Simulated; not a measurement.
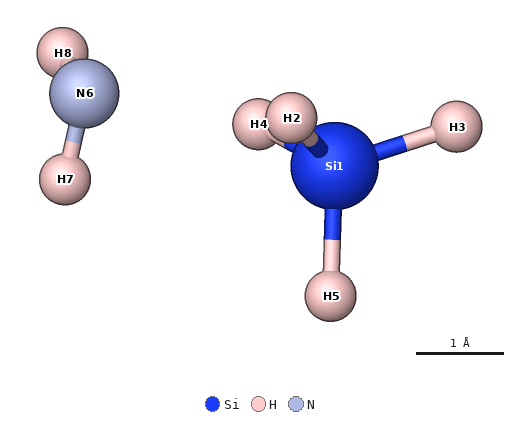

Figure 1. The input geometry (ball-and-stick view, seen at a tilt; atoms are numbered from 1 in the order of the input).

## Nudged elastic band of SiNH₆ (part 1 of 2)

SiNH₆, multiplicity 2, computed with UKS PBE0-D4/def2-SVP.

The run did not end well. It belongs to a series of runs on one base structure; here: band between the two ends.

Input file:
```yaml
crystal:
  periodic: [false, false, false]
  atoms:
    - { symbol: Si, position_ang: [0.144794, -0.050717, -0.012287] }
    - { symbol: H, position_ang: [0.878987, -0.382675, 1.246244] }
    - { symbol: H, position_ang: [1.10265, 0.054843, -1.153505] }
    - { symbol: H, position_ang: [-0.564052, 1.253646, 0.159888] }
    - { symbol: H, position_ang: [-0.864753, -1.114736, -0.299754] }
    - { symbol: "N", position_ang: [0.152815, -0.081509, 3.651533] }
    - { symbol: H, position_ang: [-0.738315, -0.576778, 3.477044] }
    - { symbol: H, position_ang: [-0.110727, 0.897926, 3.452238] }
magnetization:
  spin_polarized: true
  initial_magnetization: 1
basis:
  gaussian: { orbitals: def2-SVP }
hamiltonian:
  xc: pbe0
  dispersion: d4
neb:
  order_check: false
  images: 7
  f_tol: 0.05
  max_iterations: 60
  final_atoms:
    - { symbol: Si, position_ang: [-0.1947226, 0.36036507, 0.08367622] }
    - { symbol: H, position_ang: [-0.72573665, 0.31982147, 3.12433126] }
    - { symbol: H, position_ang: [1.28495315, 0.12281749, 0.09353307] }
    - { symbol: H, position_ang: [-0.50773813, 0.94813797, -1.27954744] }
    - { symbol: H, position_ang: [-0.91336298, -0.95431579, 0.13005029] }
    - { symbol: "N", position_ang: [0.05677891, -0.07086954, 2.60160134] }
    - { symbol: H, position_ang: [0.09027876, -1.07115542, 2.79688069] }
    - { symbol: H, position_ang: [0.91094854, 0.34519875, 2.97087557] }
  initial_path:
    images:
      - { positions_ang: [[0.144794, -0.050717, -0.012287], [0.878987, -0.382675, 1.246244], [1.10265, 0.054843, -1.153505], [-0.564052, 1.253646, 0.159888], [-0.864753, -1.114736, -0.299754], [0.152815, -0.081509, 3.651533], [-0.738315, -0.576778, 3.477044], [-0.110727, 0.897926, 3.452238]] }
      - { positions_ang: [[0.10178185, -0.03329308, -0.00910946], [0.66128574, -0.28842945, 1.36215248], [1.16170469, 0.04048411, -0.99376941], [-0.59794897, 1.24805727, 0.00629175], [-0.83601975, -1.1237388, -0.34677431], [0.1237026, -0.0674604, 3.50601082], [-0.66991203, -0.63131252, 3.50750629], [0.05680486, 0.85569287, 3.48909285]] }
      - { positions_ang: [[0.0587697, -0.01586916, -0.00593192], [0.44358448, -0.19418391, 1.47806096], [1.22075938, 0.02612522, -0.83403381], [-0.63184595, 1.24246854, -0.1473045], [-0.80728651, -1.1327416, -0.39379462], [0.09459021, -0.05341179, 3.36048863], [-0.60150905, -0.68584704, 3.53796858], [0.22433673, 0.81345974, 3.5259477]] }
      - { positions_ang: [[0.01575756, 0.00155476, -0.00275438], [0.22588322, -0.09993836, 1.59396943], [1.27981407, 0.01176633, -0.67429822], [-0.66574292, 1.23687981, -0.30090075], [-0.77855326, -1.1417444, -0.44081494], [0.06547781, -0.03936319, 3.21496645], [-0.53310608, -0.74038156, 3.56843087], [0.39186859, 0.77122661, 3.56280254]] }
      - { positions_ang: [[-0.02725459, 0.01897868, 0.00042315], [0.00818196, -0.00569281, 1.70987791], [1.33886876, -0.00259256, -0.51456263], [-0.69963989, 1.23129107, -0.45449701], [-0.74982001, -1.1507472, -0.48783525], [0.03636542, -0.02531458, 3.06944427], [-0.4647031, -0.79491607, 3.59889316], [0.55940046, 0.72899348, 3.59965739]] }
      - { positions_ang: [[-0.06912159, 0.10432528, 0.02123642], [-0.17529769, 0.07568576, 2.06349125], [1.32538986, 0.02875995, -0.36253871], [-0.65166445, 1.1605028, -0.66075962], [-0.79070575, -1.10163935, -0.33336386], [0.04146879, -0.03670332, 2.95248354], [-0.32595764, -0.86397591, 3.39839004], [0.64728748, 0.63304479, 3.44246194]] }
      - { positions_ang: [[-0.11098859, 0.18967187, 0.04204969], [-0.35877734, 0.15706433, 2.41710459], [1.31191095, 0.06011246, -0.21051478], [-0.60368901, 1.08971452, -0.86702222], [-0.8315915, -1.0525315, -0.17889248], [0.04657216, -0.04809206, 2.8355228], [-0.18721217, -0.93303575, 3.19788692], [0.7351745, 0.53709611, 3.28526648]] }
      - { positions_ang: [[-0.1528556, 0.27501847, 0.06286295], [-0.542257, 0.2384429, 2.77071793], [1.29843205, 0.09146498, -0.05849086], [-0.55571357, 1.01892624, -1.07328483], [-0.87247724, -1.00342364, -0.02442109], [0.05167554, -0.0594808, 2.71856207], [-0.04846671, -1.00209558, 2.99738381], [0.82306152, 0.44114743, 3.12807103]] }
      - { positions_ang: [[-0.1947226, 0.36036507, 0.08367622], [-0.72573665, 0.31982147, 3.12433126], [1.28495315, 0.12281749, 0.09353307], [-0.50773813, 0.94813797, -1.27954744], [-0.91336298, -0.95431579, 0.13005029], [0.05677891, -0.07086954, 2.60160134], [0.09027876, -1.07115542, 2.79688069], [0.91094854, 0.34519875, 2.97087557]] }
```

Hardware: 1 thread of AMD EPYC (Zen 5), 32 GiB of memory available, shared host.

Command:
```bash
dft run input.yaml --threads 1 --pin off --max-ram 2048MiB --backend cpu --events-out ev --progress --plain --runs-dir out
```

Log:
```
Engine: dft, x86_64-unknown-linux-gnu
Functional definition: PBE0
  parameter a = 0.25
  parameter kappa = 0.804
  parameter beta = 0.06672455060314922
  exchange = (1 - a)*pbe_x(kappa = kappa, mu = beta*pi^2/3) + a*exact_x
  correlation = pbe_c(beta = beta)
669 factors; integrals over basis functions are off by at most 4.1e-4 eV
mean field evaluation 1: about -9451.5000 eV, gradient 2.1e1 eV
mean field evaluation 2: about -9451.0680 eV, gradient 2.4e1 eV
mean field evaluation 4: about -9453.7257 eV, gradient 2.6e-1 eV
mean field evaluation 8: about -9453.7333 eV, gradient 6.5e-3 eV
mean field evaluation 16: about -9453.7333 eV, gradient 4.1e-5 eV
mean field -9453.73331167 eV, -347.4182912332 hartree, gradient 4.1e-5 eV, S^2 0.753141; 0 other end points of the search recorded, 0 dependent functions left out
the calculation of the forces begins
reference -9453.73333708 eV, -347.4182921670 hartree; 14, 13 occupied and 48, 49 virtual orbitals, 669 factors
669 factors; integrals over basis functions are off by at most 9.5e-4 eV
mean field evaluation 32: about -9454.7982 eV, gradient 3.7e-5 eV
mean field -9454.79816669 eV, -347.4574239334 hartree, gradient 3.7e-5 eV, S^2 0.752419; 0 other end points of the search recorded, 0 dependent functions left out
[... from here on the field's lines of each further geometry are left out, up to the last ...]
NEB iter   1: max|band force component| = 5.730e1 eV/Å  barrier→ = 9.3703 eV  barrier← = 10.4550 eV  Δτ_max = 0.2000 Å  (339 SCF iters)
NEB iter   2: max|band force component| = 1.536e1 eV/Å  barrier→ = 1.6903 eV  barrier← = 2.7750 eV  Δτ_max = 0.2000 Å  (222 SCF iters)
NEB iter   3: max|band force component| = 8.627e0 eV/Å  barrier→ = 0.3542 eV  barrier← = 1.4389 eV  Δτ_max = 0.2000 Å  (214 SCF iters)
NEB iter   4: max|band force component| = 3.797e0 eV/Å  barrier→ = 0.1515 eV  barrier← = 1.2363 eV  Δτ_max = 0.2000 Å  (209 SCF iters)
NEB iter   5: max|band force component| = 1.330e0 eV/Å  barrier→ = 0.1294 eV  barrier← = 1.2141 eV  Δτ_max = 0.2000 Å  (202 SCF iters)
NEB iter   6: max|band force component| = 8.228e-1 eV/Å  barrier→ = 0.0939 eV  barrier← = 1.1786 eV  Δτ_max = 0.2000 Å  (203 SCF iters)
NEB iter   7: max|band force component| = 1.187e0 eV/Å  barrier→ = 0.0333 eV  barrier← = 1.1180 eV  Δτ_max = 0.1013 Å  (196 SCF iters)
NEB iter   8: max|band force component| = 1.278e0 eV/Å  barrier→ = 0.0217 eV  barrier← = 1.1064 eV  Δτ_max = 0.0999 Å  (196 SCF iters)
NEB iter   9: max|band force component| = 9.194e-1 eV/Å  barrier→ = 0.0115 eV  barrier← = 1.0962 eV  Δτ_max = 0.1970 Å  (198 SCF iters)
NEB iter  10: max|band force component| = 3.108e0 eV/Å  barrier→ = 0.0087 eV  barrier← = 1.0934 eV  Δτ_max = 0.0997 Å  (199 SCF iters)
NEB iter  11: max|band force component| = 2.229e-1 eV/Å  barrier→ = 0.0081 eV  barrier← = 1.0928 eV  CI = image 2  Δτ_max = 0.1907 Å  (188 SCF iters)
NEB iter  12: max|band force component| = 6.564e-1 eV/Å  barrier→ = 0.0256 eV  barrier← = 1.1103 eV  CI = image 2  Δτ_max = 0.0988 Å  (190 SCF iters)
NEB iter  13: max|band force component| = 4.017e-1 eV/Å  barrier→ = 0.0194 eV  barrier← = 1.1042 eV  CI = image 2  Δτ_max = 0.0974 Å  (188 SCF iters)
NEB iter  14: max|band force component| = 1.783e-1 eV/Å  barrier→ = 0.0136 eV  barrier← = 1.0984 eV  CI = image 2  Δτ_max = 0.1626 Å  (192 SCF iters)
NEB iter  15: max|band force component| = 1.469e-1 eV/Å  barrier→ = 0.0095 eV  barrier← = 1.0942 eV  CI = image 2  Δτ_max = 0.1929 Å  (192 SCF iters)
NEB iter  16: max|band force component| = 2.105e-1 eV/Å  barrier→ = 0.0090 eV  barrier← = 1.0937 eV  CI = image 2  Δτ_max = 0.0974 Å  (193 SCF iters)
NEB iter  17: max|band force component| = 2.685e-1 eV/Å  barrier→ = 0.0089 eV  barrier← = 1.0936 eV  CI = image 2  Δτ_max = 0.0492 Å  (183 SCF iters)
NEB iter  18: max|band force component| = 7.525e-2 eV/Å  barrier→ = 0.0089 eV  barrier← = 1.0936 eV  CI = image 2  Δτ_max = 0.0978 Å  (178 SCF iters)
NEB iter  19: max|band force component| = 7.067e-2 eV/Å  barrier→ = 0.0089 eV  barrier← = 1.0936 eV  CI = image 2  Δτ_max = 0.0982 Å  (179 SCF iters)
NEB iter  20: max|band force component| = 1.454e-1 eV/Å  barrier→ = 0.0089 eV  barrier← = 1.0936 eV  CI = image 2  Δτ_max = 0.0491 Å  (189 SCF iters)
NEB iter  21: max|band force component| = 7.313e-2 eV/Å  barrier→ = 0.0089 eV  barrier← = 1.0936 eV  CI = image 2  Δτ_max = 0.0986 Å  (175 SCF iters)
NEB iter  22: max|band force component| = 1.728e-1 eV/Å  barrier→ = 0.0089 eV  barrier← = 1.0936 eV  CI = image 2  Δτ_max = 0.0490 Å  (178 SCF iters)
NEB iter  23: max|band force component| = 1.125e-1 eV/Å  barrier→ = 0.0089 eV  barrier← = 1.0936 eV  CI = image 2  Δτ_max = 0.0491 Å  (169 SCF iters)
NEB iter  24: max|band force component| = 1.053e-1 eV/Å  barrier→ = 0.0089 eV  barrier← = 1.0936 eV  CI = image 2  Δτ_max = 0.0979 Å  (166 SCF iters)
NEB iter  25: max|band force component| = 1.251e-1 eV/Å  barrier→ = 0.0089 eV  barrier← = 1.0936 eV  CI = image 2  Δτ_max = 0.0490 Å  (181 SCF iters)
NEB iter  26: max|band force component| = 1.065e-1 eV/Å  barrier→ = 0.0089 eV  barrier← = 1.0936 eV  CI = image 2  Δτ_max = 0.0490 Å  (170 SCF iters)
NEB iter  27: max|band force component| = 8.620e-2 eV/Å  barrier→ = 0.0089 eV  barrier← = 1.0936 eV  CI = image 2  Δτ_max = 0.0491 Å  (173 SCF iters)
NEB iter  28: max|band force component| = 2.123e-1 eV/Å  barrier→ = 0.0089 eV  barrier← = 1.0936 eV  CI = image 2  Δτ_max = 0.0490 Å  (170 SCF iters)
NEB iter  29: max|band force component| = 3.256e-1 eV/Å  barrier→ = 0.0089 eV  barrier← = 1.0936 eV  CI = image 2  Δτ_max = 0.0978 Å  (174 SCF iters)
NEB iter  30: max|band force component| = 4.464e-1 eV/Å  barrier→ = 0.0089 eV  barrier← = 1.0936 eV  CI = image 2  Δτ_max = 0.1949 Å  (187 SCF iters)
NEB iter  31: max|band force component| = 6.592e-1 eV/Å  barrier→ = 0.0089 eV  barrier← = 1.0936 eV  CI = image 2  Δτ_max = 0.1995 Å  (180 SCF iters)
NEB iter  32: max|band force component| = 6.086e-1 eV/Å  barrier→ = 0.0089 eV  barrier← = 1.0936 eV  CI = image 2  Δτ_max = 0.2000 Å  (179 SCF iters)
NEB iter  33: max|band force component| = 3.518e-1 eV/Å  barrier→ = 0.0089 eV  barrier← = 1.0936 eV  CI = image 2  Δτ_max = 0.2000 Å  (178 SCF iters)
NEB iter  34: max|band force component| = 4.631e-1 eV/Å  barrier→ = 0.0089 eV  barrier← = 1.0936 eV  CI = image 2  Δτ_max = 0.1005 Å  (174 SCF iters)
NEB iter  35: max|band force component| = 3.820e-1 eV/Å  barrier→ = 0.0089 eV  barrier← = 1.0936 eV  CI = image 2  Δτ_max = 0.1000 Å  (171 SCF iters)
NEB iter  36: max|band force component| = 3.639e-1 eV/Å  barrier→ = 0.0089 eV  barrier← = 1.0936 eV  CI = image 2  Δτ_max = 0.1005 Å  (174 SCF iters)
NEB iter  37: max|band force component| = 4.907e-1 eV/Å  barrier→ = 0.0089 eV  barrier← = 1.0936 eV  CI = image 2  Δτ_max = 0.1000 Å  (181 SCF iters)
NEB iter  38: max|band force component| = 3.873e-1 eV/Å  barrier→ = 0.0089 eV  barrier← = 1.0936 eV  CI = image 2  Δτ_max = 0.2000 Å  (176 SCF iters)
NEB iter  39: max|band force component| = 3.814e-1 eV/Å  barrier→ = 0.0089 eV  barrier← = 1.0936 eV  CI = image 2  Δτ_max = 0.2000 Å  (176 SCF iters)
NEB iter  40: max|band force component| = 4.721e-1 eV/Å  barrier→ = 0.0089 eV  barrier← = 1.0936 eV  CI = image 2  Δτ_max = 0.1007 Å  (180 SCF iters)
NEB iter  41: max|band force component| = 4.553e-1 eV/Å  barrier→ = 0.0089 eV  barrier← = 1.0936 eV  CI = image 2  Δτ_max = 0.1008 Å  (176 SCF iters)
NEB iter  42: max|band force component| = 2.224e-1 eV/Å  barrier→ = 0.0089 eV  barrier← = 1.0936 eV  CI = image 2  Δτ_max = 0.1996 Å  (170 SCF iters)
NEB iter  43: max|band force component| = 1.653e-1 eV/Å  barrier→ = 0.0089 eV  barrier← = 1.0936 eV  CI = image 2  Δτ_max = 0.1980 Å  (171 SCF iters)
NEB iter  44: max|band force component| = 1.739e-1 eV/Å  barrier→ = 0.0089 eV  barrier← = 1.0936 eV  CI = image 2  Δτ_max = 0.1004 Å  (169 SCF iters)
NEB iter  45: max|band force component| = 1.143e-1 eV/Å  barrier→ = 0.0089 eV  barrier← = 1.0936 eV  CI = image 2  Δτ_max = 0.1009 Å  (167 SCF iters)
NEB iter  46: max|band force component| = 1.584e-1 eV/Å  barrier→ = 0.0089 eV  barrier← = 1.0936 eV  CI = image 2  Δτ_max = 0.1005 Å  (174 SCF iters)
NEB iter  47: max|band force component| = 1.000e-1 eV/Å  barrier→ = 0.0089 eV  barrier← = 1.0936 eV  CI = image 2  Δτ_max = 0.1002 Å  (169 SCF iters)
NEB iter  48: max|band force component| = 2.899e-1 eV/Å  barrier→ = 0.0089 eV  barrier← = 1.0936 eV  CI = image 2  Δτ_max = 0.0503 Å  (167 SCF iters)
NEB iter  49: max|band force component| = 1.000e-1 eV/Å  barrier→ = 0.0089 eV  barrier← = 1.0936 eV  CI = image 2  Δτ_max = 0.1007 Å  (168 SCF iters)
NEB iter  50: max|band force component| = 1.173e-1 eV/Å  barrier→ = 0.0089 eV  barrier← = 1.0936 eV  CI = image 2  Δτ_max = 0.1002 Å  (172 SCF iters)
NEB iter  51: max|band force component| = 1.436e-1 eV/Å  barrier→ = 0.0089 eV  barrier← = 1.0936 eV  CI = image 2  Δτ_max = 0.1003 Å  (174 SCF iters)
NEB iter  52: max|band force component| = 2.522e-1 eV/Å  barrier→ = 0.0089 eV  barrier← = 1.0936 eV  CI = image 2  Δτ_max = 0.1004 Å  (173 SCF iters)
NEB iter  53: max|band force component| = 2.879e-1 eV/Å  barrier→ = 0.0089 eV  barrier← = 1.0936 eV  CI = image 2  Δτ_max = 0.1995 Å  (174 SCF iters)
NEB iter  54: max|band force component| = 9.529e-1 eV/Å  barrier→ = 0.0089 eV  barrier← = 1.0936 eV  CI = image 2  Δτ_max = 0.1970 Å  (174 SCF iters)
NEB iter  55: max|band force component| = 1.627e0 eV/Å  barrier→ = 0.0089 eV  barrier← = 1.0936 eV  CI = image 2  Δτ_max = 0.1975 Å  (176 SCF iters)
NEB iter  56: max|band force component| = 2.071e0 eV/Å  barrier→ = 0.0089 eV  barrier← = 1.0936 eV  CI = image 2  Δτ_max = 0.1963 Å  (179 SCF iters)
NEB iter  57: max|band force component| = 2.460e0 eV/Å  barrier→ = 0.0089 eV  barrier← = 1.0936 eV  CI = image 2  Δτ_max = 0.1989 Å  (175 SCF iters)
NEB iter  58: max|band force component| = 2.573e0 eV/Å  barrier→ = 0.0089 eV  barrier← = 1.0936 eV  CI = image 2  Δτ_max = 0.1955 Å  (172 SCF iters)
NEB iter  59: max|band force component| = 2.714e0 eV/Å  barrier→ = 0.0089 eV  barrier← = 1.0936 eV  CI = image 2  Δτ_max = 0.1957 Å  (172 SCF iters)
the calculation of the forces begins
reference -9454.63085147 eV, -347.4512752127 hartree; 14, 13 occupied and 48, 49 virtual orbitals, 669 factors
these checks for a lower state are left out or cut short: starts, cluster_reference, orbital_swaps, neighbouring_geometries, increment
670 factors; integrals over basis functions are off by at most 1.1e-3 eV
mean field -9454.63888114 eV, -347.4515702976 hartree, gradient 5.6e-5 eV, S^2 0.752562; 0 other end points of the search recorded, 0 dependent functions left out
the calculation of the forces begins
reference -9454.63890787 eV, -347.4515712800 hartree; 14, 13 occupied and 48, 49 virtual orbitals, 670 factors
NEB iter  60: max|band force component| = 2.737e0 eV/Å  barrier→ = 0.0089 eV  barrier← = 1.0936 eV  CI = image 2  Δτ_max = 0.1982 Å  (168 SCF iters)
```

Time and hardware: the PBE0-D4/def2-SVP path search behind this (8 atoms in its input) lasted 6.1 min of wall time on one thread of AMD EPYC 9R45 (Zen 5). The machine was shared with other jobs. The program was a development build.
